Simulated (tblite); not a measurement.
# Geometry relaxation, with input and output: C$_{5}$H$_{10}$SSi (part 2 of 2)

Continued. System: C$_{5}$H$_{10}$SSi, SMILES C=C[Si]1(SC)CC1. Method: GFN2-xTB geometry optimisation, gas phase (tblite 0.8.0). 

Geometry of the input (Å):
```
C  -2.1707  -2.0959  0.0648
C  -2.0409  -0.8133  -0.3120
Si -0.4149  -0.0075  0.0268
S  1.2219  -1.2888  0.2826
C  2.8404  -0.4987  0.0431
C  -0.2776  1.6543  0.7733
C  -0.2921  1.6745  -0.7396
H  -3.1310  -2.6068  -0.1122
H  -1.3562  -2.6371  0.5468
H  -2.8678  -0.2718  -0.7834
H  3.5326  -0.9542  0.7897
H  2.7783  0.5688  0.2894
H  3.1618  -0.6941  -0.9822
H  0.7367  1.8941  1.1792
H  -1.0979  2.1376  1.3524
H  -1.2602  2.0980  -1.1216
H  0.6307  1.8530  -1.3071
```

## Trajectory as extended XYZ, continued
```
17
Properties=species:S:1:pos:R:3:forces:R:3 step=61 energy=-562.91345
C    -2.2062   -2.2087    0.0350    0.0080  -0.0130   0.0060
C    -2.0460   -0.9007   -0.1029   -0.0330  -0.0220  -0.0300
Si   -0.3936   -0.0398    0.0160   -0.0950  -0.1010  -0.0090
S     1.1999   -1.4489    0.3440    0.0230  -0.0720  -0.0170
C     2.6665   -0.4068    0.0645   -0.0420  -0.0140  -0.0030
C    -0.2336    1.6983    0.7243   -0.0350   0.0360  -0.0700
C    -0.0441    1.6203   -0.8079    0.0220  -0.0320   0.0010
H    -3.1770   -2.6794   -0.0201    0.0510   0.0220  -0.0180
H    -1.3684   -2.8649    0.2119   -0.0160   0.0350   0.0110
H    -2.9153   -0.2822   -0.2898    0.0920   0.0220   0.0370
H     3.5081   -0.9259    0.5116   -0.0110   0.0130  -0.0020
H     2.5196    0.5548    0.5419    0.0600   0.0100   0.0100
H     2.8267   -0.2898   -1.0028   -0.0080   0.0190   0.0080
H     0.6300    2.0041    1.2975    0.0300   0.0090  -0.0120
H    -1.1187    2.2193    1.0527   -0.0390   0.0730   0.0140
H    -0.7983    2.1060   -1.4086   -0.0540   0.0050   0.0430
H     0.9436    1.8563   -1.1770    0.0460   0.0100   0.0310
17
Properties=species:S:1:pos:R:3:forces:R:3 step=69 energy=-562.92103
C    -2.2022   -2.2096    0.0023   -0.0120  -0.0050   0.0080
C    -2.0405   -0.8977   -0.0703    0.0100  -0.0030  -0.0030
Si   -0.3865   -0.0520    0.0590    0.0050   0.0140   0.0120
S     1.2071   -1.4548    0.4199    0.0030   0.0140  -0.0160
C     2.6518   -0.3990    0.0886    0.0050  -0.0030  -0.0100
C    -0.2346    1.7140    0.7052    0.0090   0.0130   0.0010
C    -0.0412    1.5825   -0.8201   -0.0080   0.0000  -0.0080
H    -3.1710   -2.6771   -0.0745   -0.0100  -0.0020   0.0030
H    -1.3635   -2.8708    0.1463    0.0090  -0.0020  -0.0040
H    -2.8975   -0.2543   -0.2094   -0.0150  -0.0110  -0.0100
H     3.5260   -0.9568    0.4077   -0.0060   0.0010   0.0020
H     2.5728    0.5247    0.6521    0.0110  -0.0300   0.0050
H     2.7092   -0.1959   -0.9760    0.0120   0.0110   0.0020
H     0.6383    2.0329    1.2575   -0.0030   0.0080   0.0260
H    -1.1133    2.2570    1.0207    0.0050   0.0140  -0.0070
H    -0.8063    2.0440   -1.4264   -0.0210  -0.0100  -0.0130
H     0.9443    1.8250   -1.1925    0.0080  -0.0080   0.0120
17
Properties=species:S:1:pos:R:3:forces:R:3 step=78 energy=-562.92223
C    -2.2017   -2.2114   -0.0017   -0.0090  -0.0040   0.0030
C    -2.0418   -0.8986   -0.0632    0.0100   0.0020   0.0030
Si   -0.3906   -0.0479    0.0755    0.0110  -0.0030   0.0010
S     1.2059   -1.4525    0.4178    0.0100   0.0110  -0.0090
C     2.6537   -0.3994    0.0898   -0.0010   0.0010   0.0010
C    -0.2365    1.7257    0.7034   -0.0010  -0.0020   0.0050
C    -0.0401    1.5750   -0.8199   -0.0060   0.0010  -0.0060
H    -3.1709   -2.6777   -0.0803   -0.0040  -0.0080  -0.0040
H    -1.3620   -2.8732    0.1321    0.0090  -0.0060   0.0090
H    -2.9017   -0.2585   -0.1981   -0.0150   0.0070  -0.0010
H     3.5278   -0.9712    0.3817    0.0040  -0.0170   0.0050
H     2.5908    0.5078    0.6806    0.0030  -0.0050   0.0100
H     2.7003   -0.1659   -0.9689   -0.0050   0.0000  -0.0040
H     0.6340    2.0460    1.2596    0.0020   0.0030  -0.0060
H    -1.1129    2.2780    1.0088   -0.0100  -0.0020  -0.0010
H    -0.8070    2.0229   -1.4339   -0.0060   0.0220  -0.0060
H     0.9458    1.8128   -1.1932    0.0080   0.0010   0.0000
17
Properties=species:S:1:pos:R:3:forces:R:3 step=87 energy=-562.92285
C    -2.1994   -2.2118    0.0031   -0.0020   0.0020   0.0030
C    -2.0419   -0.8986   -0.0608    0.0070  -0.0010  -0.0030
Si   -0.3922   -0.0430    0.0770    0.0050  -0.0090  -0.0070
S     1.2045   -1.4529    0.4006   -0.0010   0.0160  -0.0010
C     2.6605   -0.4057    0.0904   -0.0020  -0.0040  -0.0010
C    -0.2401    1.7316    0.7026   -0.0030  -0.0090   0.0040
C    -0.0486    1.5803   -0.8211    0.0000  -0.0030  -0.0040
H    -3.1662   -2.6818   -0.0867   -0.0020   0.0020   0.0090
H    -1.3600   -2.8719    0.1496    0.0060   0.0060  -0.0020
H    -2.9025   -0.2608   -0.2055   -0.0040  -0.0030  -0.0020
H     3.5270   -0.9927    0.3767    0.0020   0.0070  -0.0020
H     2.6050    0.4940    0.6940    0.0020  -0.0200   0.0020
H     2.7122   -0.1583   -0.9654   -0.0060  -0.0010   0.0110
H     0.6307    2.0591    1.2541   -0.0060  -0.0010   0.0030
H    -1.1204    2.2774    1.0090    0.0020   0.0020   0.0040
H    -0.8141    2.0326   -1.4339   -0.0030   0.0070  -0.0060
H     0.9385    1.8146   -1.1935    0.0050   0.0090  -0.0080
17
Properties=species:S:1:pos:R:3:forces:R:3 step=95 energy=-562.92332
C    -2.1955   -2.2131    0.0035    0.0000   0.0040   0.0000
C    -2.0418   -0.8992   -0.0544    0.0080   0.0070  -0.0080
Si   -0.3929   -0.0401    0.0734    0.0030  -0.0050   0.0030
S     1.2015   -1.4530    0.4018   -0.0090   0.0050  -0.0040
C     2.6610   -0.4100    0.0979   -0.0080  -0.0020  -0.0010
C    -0.2448    1.7365    0.6950    0.0020  -0.0050   0.0030
C    -0.0483    1.5816   -0.8281    0.0000  -0.0050  -0.0020
H    -3.1621   -2.6842   -0.0826    0.0070  -0.0040   0.0160
H    -1.3523   -2.8704    0.1402   -0.0010  -0.0040  -0.0030
H    -2.9058   -0.2637   -0.1881   -0.0040   0.0040  -0.0060
H     3.5296   -1.0124    0.3408    0.0030  -0.0140   0.0140
H     2.6262    0.4656    0.7367    0.0040   0.0060   0.0040
H     2.6915   -0.1243   -0.9482   -0.0060   0.0130  -0.0110
H     0.6223    2.0695    1.2486    0.0060  -0.0070   0.0010
H    -1.1273    2.2811    0.9979    0.0000  -0.0030  -0.0070
H    -0.8088    2.0358   -1.4459   -0.0110  -0.0040   0.0000
H     0.9407    1.8122   -1.1983    0.0060   0.0130   0.0030
17
Properties=species:S:1:pos:R:3:forces:R:3 step=104 energy=-562.92400
C    -2.1881   -2.2108    0.0143   -0.0030   0.0010   0.0010
C    -2.0397   -0.8974   -0.0660    0.0050   0.0020  -0.0010
Si   -0.3918   -0.0357    0.0538    0.0040   0.0020   0.0030
S     1.1943   -1.4560    0.3810    0.0020  -0.0020  -0.0020
C     2.6632   -0.4199    0.1027    0.0020   0.0020   0.0000
C    -0.2499    1.7356    0.6906   -0.0010   0.0000  -0.0040
C    -0.0521    1.5944   -0.8339   -0.0010  -0.0020  -0.0040
H    -3.1532   -2.6875   -0.0536    0.0000  -0.0020   0.0000
H    -1.3412   -2.8630    0.1532   -0.0030   0.0010   0.0020
H    -2.9061   -0.2659   -0.2038   -0.0010  -0.0020  -0.0030
H     3.5236   -1.0403    0.3303    0.0050   0.0020  -0.0010
H     2.6409    0.4394    0.7643   -0.0080  -0.0040   0.0010
H     2.6959   -0.1065   -0.9357    0.0000   0.0040   0.0020
H     0.6159    2.0678    1.2469   -0.0010  -0.0060  -0.0020
H    -1.1356    2.2735    0.9956    0.0030   0.0040   0.0040
H    -0.8177    2.0459   -1.4475   -0.0020   0.0030   0.0010
H     0.9346    1.8383   -1.2022    0.0010  -0.0040   0.0010
```

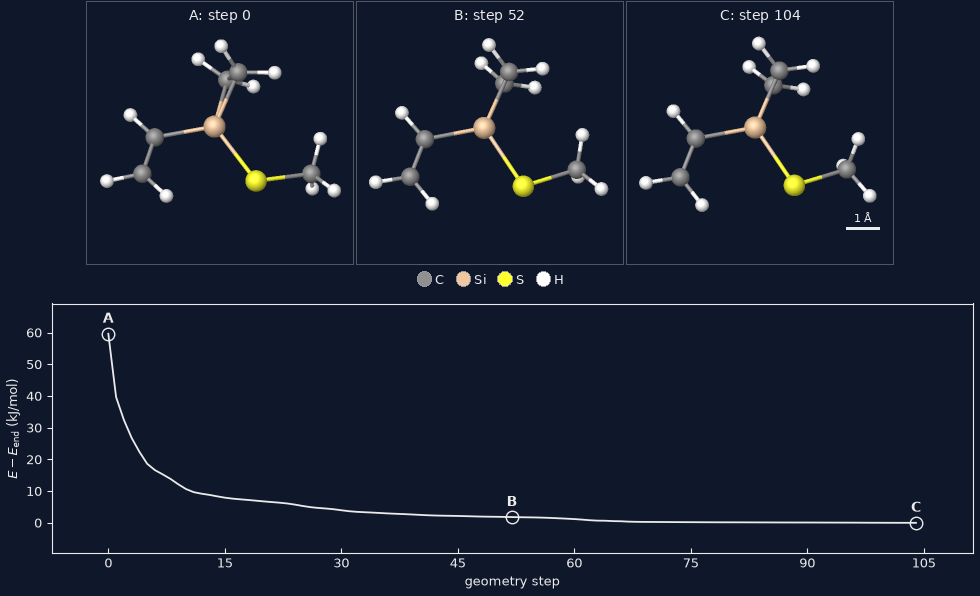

Fig. 1: Frames of the relaxation (ball-and-stick view, seen at a tilt) above the curves, on which the letters mark them (steps are counted from 0).

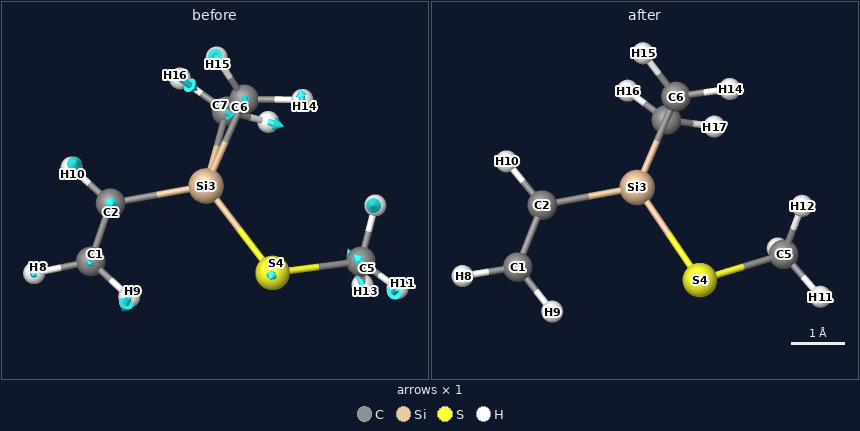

Fig. 2: Before (left) and after (right) the relaxation, at one scale (ball-and-stick view, seen at a tilt). The teal arrows give the displacements, at true length. H13 moves most after the best rigid fit: 0.75 Å. Largest moves by element: H 0.75 Å, C 0.27 Å, S 0.20 Å, Si 0.05 Å. Among the contacts that change: Si3–C6 1.827 → 1.888 Å, Si3–S4 2.094 → 2.154 Å, Si3–C7 1.852 → 1.887 Å, C6–H15 1.114 → 1.080 Å. Among the angles that change: Si3–S4–C5 114.5° → 101.3°, C2–Si3–C7 112.3° → 121.9°, H16–C7–H17 119.2° → 111.0°. The energy falls by 59.6 kJ/mol in 104 geometry steps. Largest force component: 1.9 eV/Å at the start, 0.008 eV/Å at the end. (Atoms are counted from 1 in the order of the input.)

Time and hardware: the GFN2-xTB geometry optimisation behind this (17 atoms in its input) took 2.6 s (wall time) on one thread of Intel Xeon at 2.5 GHz, with a peak memory of 0.18 GiB. The host was shared, so the time is rough.
